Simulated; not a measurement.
## Run report: C2H6FGaO, geometry relaxation

System: C2H6FGaO.
Method: RKS PBE-D4/def2-SVP.

Figures and captions count atoms from 1; the log counts them from 0 in places.

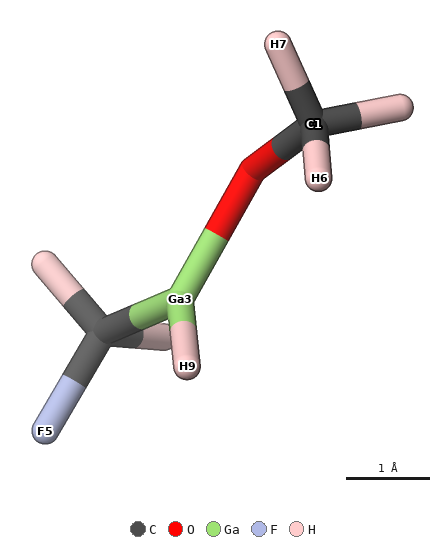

The structure as given in the input (stick view, seen at a tilt; atoms are numbered from 1 in the order of the input). Sticks mark near contacts. Bond lengths as drawn: C–F 1.39 Å, C–Ga 1.99 Å, C–H 1.11 to 1.12 Å, C–O 1.41 Å, Ga–H 1.58 Å and Ga–O 1.81 Å.

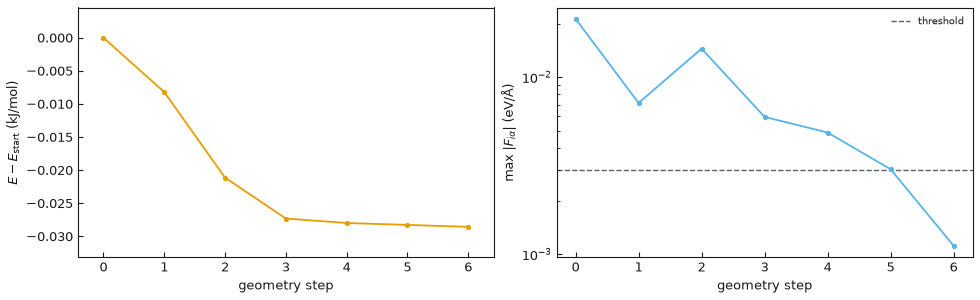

Progress of the relaxation, step by step (the first geometry is step 0 here and step 1 in the log).

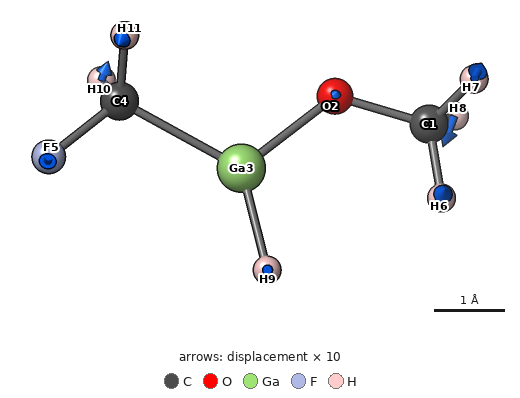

The starting structure with the displacements as blue arrows, magnified 10 times (ball-and-stick view, seen at a tilt). The two geometries are laid on each other by the best rigid fit. After 6 geometry steps the energy has fallen by 0.03 kJ/mol. Largest force component: 0.021 eV/Å at the start, 0.0011 eV/Å at the end. The atom that moves furthest after the best rigid fit is H8 (0.049 Å). Largest moves by element: H 0.049 Å, F 0.035 Å, O 0.013 Å, Ga 0.005 Å, C 0.002 Å. (Atoms are counted from 1 in the order of the input.)

The input and output of the run follow.

### Input file
```yaml
crystal:
  periodic: [false, false, false]
  atoms:
    - { symbol: C, position_ang: [-1.341744, 0.742555, 1.628611] }
    - { symbol: O, position_ang: [-0.668318, -0.147132, 0.767946] }
    - { symbol: Ga, position_ang: [0.473798, 0.344998, -0.543552] }
    - { symbol: C, position_ang: [1.216039, -1.232299, -1.508603] }
    - { symbol: F, position_ang: [2.117441, -0.834137, -2.493089] }
    - { symbol: H, position_ang: [-1.156425, 1.81954, 1.395939] }
    - { symbol: H, position_ang: [-1.034787, 0.572239, 2.686565] }
    - { symbol: H, position_ang: [-2.442081, 0.573847, 1.575954] }
    - { symbol: H, position_ang: [0.719997, 1.889576, -0.744997] }
    - { symbol: H, position_ang: [0.389248, -1.815934, -1.975232] }
    - { symbol: H, position_ang: [1.726821, -1.913252, -0.789552] }
basis:
  gaussian: { orbitals: def2-SVP }
hamiltonian:
  xc: pbe
  dispersion: d4
output:
  forces: true
relax:
  f_tol: 0.003
  max_steps: 120
```

Run as:
```bash
dft run input.yaml --threads 1 --pin off --max-ram 2560MiB --backend cpu --events-out ev --progress --plain --runs-dir out
```

### Log
```
The last accepted step is kept in [file] (removed where the run ends without a failure and the disk answers)
Engine: dft, aarch64-unknown-linux-gnu
Functional definition: PBE
  parameter kappa = 0.804
  parameter beta = 0.06672455060314922
  exchange = pbe_x(kappa = kappa, mu = beta*pi^2/3)
  correlation = pbe_c(beta = beta)
1310 factors; their error is unknown
mean field evaluation 1: about -59274.8003 eV, gradient 7.3e1 eV
mean field evaluation 2: about -59198.1379 eV, gradient 1.8e2 eV
mean field evaluation 4: about -59285.5448 eV, gradient 1.1e1 eV
mean field evaluation 8: about -59285.8006 eV, gradient 1.7e-1 eV
mean field evaluation 16: about -59285.7407 eV, gradient 8.7e-4 eV
mean field -59285.74067373 eV, -2178.7107844413 hartree, gradient 3.4e-5 eV, S^2 0.000000; 0 other end points of the search recorded, 0 dependent functions left out
the calculation of the forces begins
reference -59285.74071240 eV, -2178.7107858624 hartree; 33, 33 occupied and 85, 85 virtual orbitals, 1310 factors
relax step   1: F+E_penalty+E_count = -59285.92789045 eV  Δ(F+E_penalty+E_count) = +0.000e0 eV  max|allowed force component| = 2.133e-2 eV/Å  Δτ_max = 0.0000 Å  (29 SCF iters, accepted)
these checks for a lower state are left out or cut short: starts, cluster_reference, orbital_swaps, neighbouring_geometries, increment
1310 factors; their error is unknown
mean field -59285.74073935 eV, -2178.7107868528 hartree, gradient 2.4e-5 eV, S^2 0.000000; 0 other end points of the search recorded, 0 dependent functions left out
the calculation of the forces begins
reference -59285.74077803 eV, -2178.7107882742 hartree; 33, 33 occupied and 85, 85 virtual orbitals, 1310 factors
relax step   2: F+E_penalty+E_count = -59285.92797478 eV  Δ(F+E_penalty+E_count) = -8.433e-5 eV  max|allowed force component| = 7.151e-3 eV/Å  Δτ_max = 0.0056 Å  (24 SCF iters, accepted)
these checks for a lower state are left out or cut short: starts, cluster_reference, orbital_swaps, neighbouring_geometries, increment
1310 factors; their error is unknown
mean field evaluation 32: about -59285.7409 eV, gradient 2.0e-5 eV
mean field -59285.74085253 eV, -2178.7107910120 hartree, gradient 2.0e-5 eV, S^2 0.000000; 0 other end points of the search recorded, 0 dependent functions left out
the calculation of the forces begins
reference -59285.74089122 eV, -2178.7107924339 hartree; 33, 33 occupied and 85, 85 virtual orbitals, 1310 factors
relax step   3: F+E_penalty+E_count = -59285.92810866 eV  Δ(F+E_penalty+E_count) = -1.339e-4 eV  max|allowed force component| = 1.448e-2 eV/Å  Δτ_max = 0.0189 Å  (30 SCF iters, accepted)
these checks for a lower state are left out or cut short: starts, cluster_reference, orbital_swaps, neighbouring_geometries, increment
1310 factors; their error is unknown
mean field -59285.74090248 eV, -2178.7107928477 hartree, gradient 2.1e-5 eV, S^2 0.000000; 0 other end points of the search recorded, 0 dependent functions left out
the calculation of the forces begins
reference -59285.74094118 eV, -2178.7107942699 hartree; 33, 33 occupied and 85, 85 virtual orbitals, 1310 factors
relax step   4: F+E_penalty+E_count = -59285.92817340 eV  Δ(F+E_penalty+E_count) = -6.474e-5 eV  max|allowed force component| = 5.967e-3 eV/Å  Δτ_max = 0.0201 Å  (29 SCF iters, accepted)
these checks for a lower state are left out or cut short: starts, cluster_reference, orbital_swaps, neighbouring_geometries, increment
1310 factors; their error is unknown
mean field -59285.74093796 eV, -2178.7107941515 hartree, gradient 2.0e-5 eV, S^2 0.000000; 0 other end points of the search recorded, 0 dependent functions left out
the calculation of the forces begins
reference -59285.74097666 eV, -2178.7107955736 hartree; 33, 33 occupied and 85, 85 virtual orbitals, 1310 factors
relax step   5: F+E_penalty+E_count = -59285.92817961 eV  Δ(F+E_penalty+E_count) = -6.212e-6 eV  max|allowed force component| = 4.871e-3 eV/Å  Δτ_max = 0.0060 Å  (30 SCF iters, accepted)
these checks for a lower state are left out or cut short: starts, cluster_reference, orbital_swaps, neighbouring_geometries, increment
1310 factors; their error is unknown
mean field -59285.74093648 eV, -2178.7107940971 hartree, gradient 1.6e-5 eV, S^2 0.000000; 0 other end points of the search recorded, 0 dependent functions left out
the calculation of the forces begins
reference -59285.74097518 eV, -2178.7107955193 hartree; 33, 33 occupied and 85, 85 virtual orbitals, 1310 factors
relax step   6: F+E_penalty+E_count = -59285.92818349 eV  Δ(F+E_penalty+E_count) = -3.880e-6 eV  max|allowed force component| = 3.024e-3 eV/Å  Δτ_max = 0.0016 Å  (23 SCF iters, accepted)
these checks for a lower state are left out or cut short: starts, cluster_reference, orbital_swaps, neighbouring_geometries, increment
1310 factors; their error is unknown
mean field -59285.74093553 eV, -2178.7107940622 hartree, gradient 9.2e-6 eV, S^2 0.000000; 0 other end points of the search recorded, 0 dependent functions left out
the calculation of the forces begins
reference -59285.74097423 eV, -2178.7107954844 hartree; 33, 33 occupied and 85, 85 virtual orbitals, 1310 factors
relax step   7: F+E_penalty+E_count = -59285.92818642 eV  Δ(F+E_penalty+E_count) = -2.934e-6 eV  max|allowed force component| = 1.119e-3 eV/Å  Δτ_max = 0.0019 Å  (22 SCF iters, accepted)
1310 factors; their error is unknown
mean field evaluation 64: about -59285.5462 eV, gradient 1.1e1 eV
mean field -59285.74093553 eV, -2178.7107940622 hartree, gradient 9.1e-6 eV, S^2 0.000000; 1 other end points of the search recorded, 0 dependent functions left out
the calculation of the forces begins
reference -59285.74097423 eV, -2178.7107954844 hartree; 33, 33 occupied and 85, 85 virtual orbitals, 1310 factors
Total energy: -59285.92822512 eV, -2178.7176768277 hartree
Atom 0 at    -1.340311     0.743631     1.629007 Å, force    -0.000341     0.000170     0.000284 eV/Å
Atom 1 at    -0.660255    -0.150039     0.777609 Å, force    -0.000036    -0.000016    -0.000046 eV/Å
Atom 2 at     0.470995     0.341024    -0.543218 Å, force     0.000293    -0.000078    -0.000384 eV/Å
Atom 3 at     1.218111    -1.233143    -1.507925 Å, force    -0.000930    -0.000062     0.001119 eV/Å
Atom 4 at     2.090693    -0.828074    -2.515095 Å, force     0.000576     0.000218    -0.000848 eV/Å
Atom 5 at    -1.120415     1.819037     1.421500 Å, force     0.000008    -0.000046    -0.000106 eV/Å
Atom 6 at    -1.072113     0.548169     2.692860 Å, force     0.000093    -0.000046    -0.000031 eV/Å
Atom 7 at    -2.442418     0.605585     1.538249 Å, force     0.000048    -0.000107    -0.000053 eV/Å
Atom 8 at     0.707190     1.887288    -0.748683 Å, force     0.000129    -0.000007     0.000153 eV/Å
Atom 9 at     0.392196    -1.835877    -1.950741 Å, force     0.000057    -0.000090     0.000024 eV/Å
Atom 10 at     1.756317    -1.897599    -0.793573 Å, force     0.000103     0.000063    -0.000114 eV/Å
Dipole moment:    -0.133796     0.049093     0.158960 e Å
```

### Trajectory as extended XYZ (Å, eV, eV/Å), 7 frames, from step=1 to step=7
```
11
Properties=species:S:1:pos:R:3:forces:R:3 step=1 energy=-59285.92789
C    -1.3417    0.7426    1.6286   -0.0023   0.0073  -0.0089
O    -0.6683   -0.1471    0.7679    0.0113  -0.0035   0.0000
Ga    0.4738    0.3450   -0.5436   -0.0010  -0.0213  -0.0020
C     1.2160   -1.2323   -1.5086   -0.0004   0.0004  -0.0006
F     2.1174   -0.8341   -2.4931   -0.0060   0.0032   0.0045
H    -1.1564    1.8195    1.3959   -0.0045  -0.0050   0.0098
H    -1.0348    0.5722    2.6866    0.0001   0.0001  -0.0037
H    -2.4421    0.5738    1.5760    0.0045   0.0058  -0.0026
H     0.7200    1.8896   -0.7450   -0.0017   0.0084   0.0016
H     0.3892   -1.8159   -1.9752    0.0032   0.0014   0.0028
H     1.7268   -1.9133   -0.7896   -0.0032   0.0032  -0.0008
11
Properties=species:S:1:pos:R:3:forces:R:3 step=2 energy=-59285.92797
C    -1.3412    0.7429    1.6284   -0.0021   0.0006  -0.0028
O    -0.6666   -0.1477    0.7696    0.0054   0.0002   0.0036
Ga    0.4735    0.3437   -0.5436   -0.0022  -0.0072  -0.0004
C     1.2160   -1.2328   -1.5087   -0.0006   0.0035   0.0000
F     2.1147   -0.8324   -2.4946   -0.0017  -0.0002   0.0003
H    -1.1531    1.8198    1.3985    0.0009  -0.0012   0.0020
H    -1.0384    0.5707    2.6871   -0.0011  -0.0014  -0.0019
H    -2.4417    0.5771    1.5714    0.0010   0.0033  -0.0016
H     0.7178    1.8892   -0.7444   -0.0010   0.0016   0.0001
H     0.3897   -1.8183   -1.9736    0.0017   0.0003   0.0014
H     1.7293   -1.9121   -0.7900   -0.0004   0.0004  -0.0008
11
Properties=species:S:1:pos:R:3:forces:R:3 step=3 energy=-59285.92811
C    -1.3403    0.7436    1.6287   -0.0029  -0.0022   0.0052
O    -0.6627   -0.1495    0.7748   -0.0010  -0.0004   0.0052
Ga    0.4719    0.3407   -0.5432   -0.0014   0.0145  -0.0002
C     1.2168   -1.2332   -1.5089    0.0015  -0.0009  -0.0003
F     2.1062   -0.8290   -2.5016    0.0005  -0.0018  -0.0010
H    -1.1393    1.8199    1.4073    0.0045   0.0005  -0.0041
H    -1.0522    0.5633    2.6902   -0.0033  -0.0021  -0.0032
H    -2.4416    0.5892    1.5569    0.0005   0.0004   0.0012
H     0.7107    1.8874   -0.7454    0.0000  -0.0054  -0.0010
H     0.3914   -1.8253   -1.9668   -0.0012  -0.0010  -0.0012
H     1.7391   -1.9072   -0.7919    0.0028  -0.0017  -0.0007
11
Properties=species:S:1:pos:R:3:forces:R:3 step=4 energy=-59285.92817
C    -1.3396    0.7439    1.6291   -0.0041   0.0014   0.0059
O    -0.6601   -0.1507    0.7783   -0.0024   0.0006   0.0035
Ga    0.4702    0.3400   -0.5432    0.0001   0.0060  -0.0010
C     1.2177   -1.2335   -1.5081    0.0006  -0.0009   0.0000
F     2.0960   -0.8264   -2.5095    0.0022  -0.0030  -0.0027
H    -1.1232    1.8194    1.4179    0.0004  -0.0037  -0.0010
H    -1.0677    0.5524    2.6929   -0.0018   0.0000  -0.0043
H    -2.4417    0.6027    1.5420    0.0036   0.0005   0.0008
H     0.7047    1.8868   -0.7489    0.0006  -0.0039  -0.0004
H     0.3928   -1.8331   -1.9572    0.0010   0.0012   0.0008
H     1.7509   -1.9015   -0.7933   -0.0003   0.0018  -0.0017
11
Properties=species:S:1:pos:R:3:forces:R:3 step=5 energy=-59285.92818
C    -1.3401    0.7440    1.6295   -0.0006  -0.0013   0.0021
O    -0.6593   -0.1506    0.7795   -0.0008   0.0003  -0.0019
Ga    0.4698    0.3399   -0.5434    0.0026   0.0042   0.0014
C     1.2183   -1.2332   -1.5085    0.0002  -0.0010  -0.0031
F     2.0926   -0.8275   -2.5141   -0.0041  -0.0004   0.0049
H    -1.1199    1.8192    1.4215    0.0011   0.0007  -0.0013
H    -1.0727    0.5494    2.6938   -0.0002  -0.0003  -0.0008
H    -2.4422    0.6061    1.5380    0.0006  -0.0008  -0.0001
H     0.7055    1.8862   -0.7493   -0.0008   0.0004  -0.0004
H     0.3929   -1.8354   -1.9531    0.0004  -0.0008  -0.0008
H     1.7551   -1.8982   -0.7938    0.0015  -0.0010   0.0001
11
Properties=species:S:1:pos:R:3:forces:R:3 step=6 energy=-59285.92818
C    -1.3402    0.7438    1.6293    0.0006  -0.0006  -0.0003
O    -0.6602   -0.1503    0.7781    0.0011   0.0004  -0.0006
Ga    0.4709    0.3407   -0.5429   -0.0030  -0.0004  -0.0022
C     1.2182   -1.2332   -1.5080    0.0024   0.0003  -0.0005
F     2.0918   -0.8278   -2.5144   -0.0018   0.0000   0.0018
H    -1.1197    1.8190    1.4218   -0.0002   0.0007   0.0000
H    -1.0724    0.5482    2.6932    0.0000   0.0001   0.0004
H    -2.4423    0.6062    1.5382   -0.0001  -0.0004  -0.0002
H     0.7056    1.8870   -0.7498    0.0011   0.0005   0.0011
H     0.3926   -1.8355   -1.9519   -0.0007   0.0004   0.0004
H     1.7557   -1.8981   -0.7936    0.0006  -0.0009   0.0002
11
Properties=species:S:1:pos:R:3:forces:R:3 step=7 energy=-59285.92819
C    -1.3403    0.7436    1.6290   -0.0003   0.0002   0.0003
O    -0.6603   -0.1500    0.7776    0.0000   0.0000   0.0000
Ga    0.4710    0.3410   -0.5432    0.0003  -0.0001  -0.0004
C     1.2181   -1.2331   -1.5079   -0.0009  -0.0001   0.0011
F     2.0907   -0.8281   -2.5151    0.0006   0.0002  -0.0008
H    -1.1204    1.8190    1.4215    0.0000   0.0000  -0.0001
H    -1.0721    0.5482    2.6929    0.0001   0.0000   0.0000
H    -2.4424    0.6056    1.5382    0.0000  -0.0001  -0.0001
H     0.7072    1.8873   -0.7487    0.0001   0.0000   0.0002
H     0.3922   -1.8359   -1.9507    0.0001  -0.0001   0.0000
H     1.7563   -1.8976   -0.7936    0.0001   0.0001  -0.0001
```

### Key numbers

- outcome: converged
- total energy: −59285.9282 eV
- mean-field energy: −59285.7410 eV
- largest force (length of the vector) at the end: 0.001 eV/Å
- hardware: 1 thread of Arm Neoverse V1, 24 GiB of memory available, shared host
- wall time: 35 s
- peak memory: 0.16 GiB
